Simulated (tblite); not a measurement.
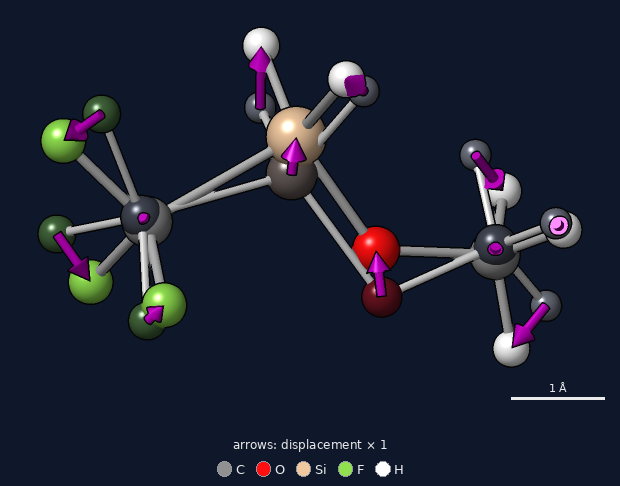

This is a relaxation of C2H5F3OSi. The starting structure is drawn faded, the final one solid; purple arrows show the displacements, at their true length. The two geometries are superimposed by the best rigid fit.

A ball-and-stick model, seen at a tilt.

Theory: GFN2-xTB geometry optimisation, gas phase (tblite 0.8.0). 

> What did the optimiser do to the structure, and how much energy did it gain?

The energy falls by 0.808 eV in 75 geometry steps. An H atom moves most after the best rigid fit: 0.78 Å. By element the largest moves are H 0.78 Å, F 0.64 Å, O 0.51 Å, Si 0.44 Å, C 0.17 Å. Some distances before and after: O–Si 1.701 → 1.603 Å, C–Si 1.856 → 1.934 Å, C–F 1.385 → 1.346 Å, C–H 1.120 → 1.091 Å. Bond angles that change, for instance: C–O–Si 105.3° → 131.2°, O–Si–C 114.0° → 100.4°, F–C–F 112.4° → 105.7°. Among other motions, groups turn about C–Si by about 30°, C–O by about 20°.

Time and hardware: the GFN2-xTB geometry optimisation behind this (12 atoms in its input) took 0.66 s on one thread of Arm Neoverse N1, with a peak memory of 0.18 GiB. The host was shared with other jobs, which can slow a run.
